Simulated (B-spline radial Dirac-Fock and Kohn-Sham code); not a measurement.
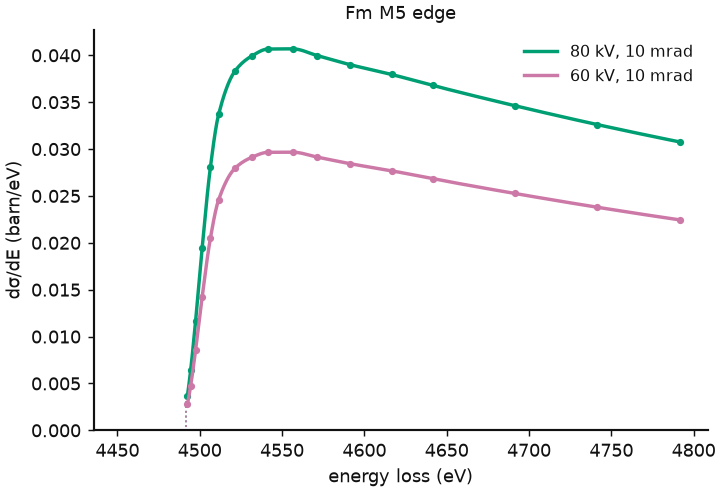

**Figure.** Energy-differential cross section of an inner-shell edge in electron energy loss, for the beam voltage and collection angle in the key. System: atomic Fm, M5 (3d5/2) edge at 4491.5 eV (a computed orbital energy). Method: the first Born approximation on oscillator strengths in a Dirac–Hartree–Slater potential with a Latter tail, continuum alone (no white lines or fine structure) (computed with a B-spline radial code).

Describe what the figure shows.

The spectrum shows a delayed maximum about 65 eV above the edge: 0.0036 b/eV just above threshold, 0.041 b/eV at most and 0.031 b/eV 300 eV higher, for 80 kV, 10 mrad. Integrated over the first 100 eV that is 3.55 b. For 60 kV, 10 mrad the peak is 0.030 b/eV.
